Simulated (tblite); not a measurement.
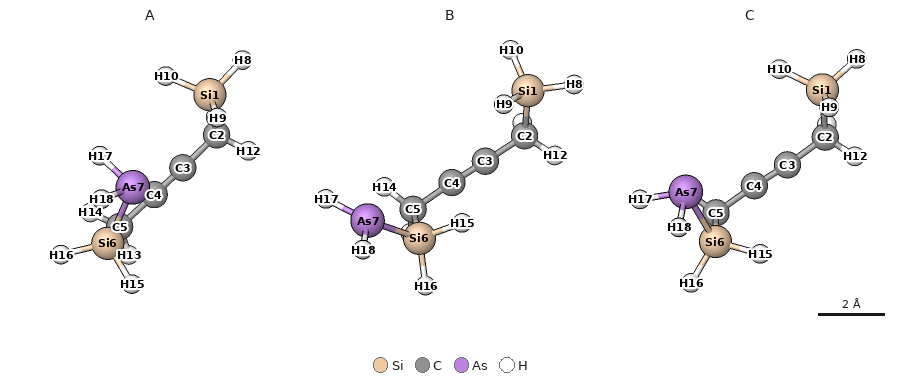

3 geometries from one relaxation of C4H11AsSi2, in shuffled order. The picture is a ball-and-stick view, seen from a free direction.

All numbers below come from tblite, GFN2-xTB geometry optimisation, gas phase. 

Question: Order the frames from highest to lowest energy.

Answer: B, C, A. They are steps 0, 128, 198, at +1.791 eV, +0.110 eV relative to the last. Over 198 geometry steps the energy falls by 1.791 eV. An H atom moves most after the best rigid fit: 2.64 Å. Largest moves by element: H 2.64 Å, As 2.27 Å, Si 0.76 Å, C 0.67 Å. Some distances before and after: As–Si 2.263 → 2.323 Å, C–Si 1.867 → 1.924 Å, As–H 1.530 → 1.498 Å, C–C 1.230 → 1.202 Å. Bond angles that change, for instance: H–As–H 116.8° → 89.3°, Si–As–H 117.8° → 92.3°, Si–As–H 117.5° → 92.5°. Among other motions, groups turn about C–Si by about 100°, C–Si by about 45°. The run took 3 s on 1 thread of Intel(R) Xeon(R) Processor @ 2.70GHz (shared host).
